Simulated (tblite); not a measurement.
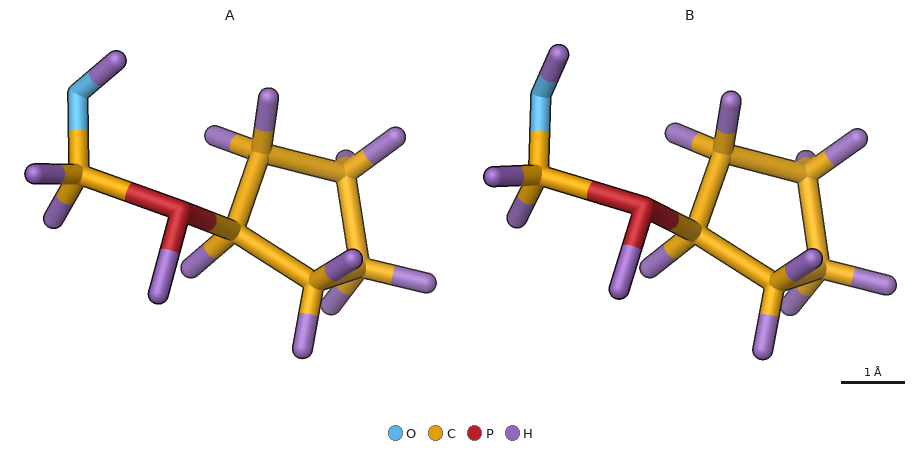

Two geometries of C₆H₁₃OP, drawn at one scale. One is the start of a relaxation, the other its converged end. The picture is a stick view, seen at a tilt.

Method: GFN2-xTB geometry optimisation, gas phase in tblite 0.8.0. 

> Which of the two is the end point?

Structure B is the relaxed one. The largest move after the best rigid fit is that of an H atom, 0.31 Å. By element the largest moves are H 0.31 Å, P 0.09 Å, O 0.06 Å, C 0.03 Å. Near-neighbour distances that change, for instance: C–P 1.827 → 1.878 Å, C–P 1.837 → 1.865 Å, C–H 1.111 → 1.092 Å, C–H 1.088 → 1.100 Å. Among the angles between lasting bonds that change: C–P–H 98.5° → 93.7°, C–O–H 104.4° → 108.9°, O–C–P 116.0° → 111.4°. Groups turn about C–O by about 20°. Over 62 geometry steps the energy falls by 0.148 eV.

The GFN2-xTB geometry optimisation behind this (21 atoms in its input) took 0.5 s of wall time on one thread of Arm Neoverse V1, with a peak memory of 0.18 GiB. The host was shared with other jobs, which can slow a run.
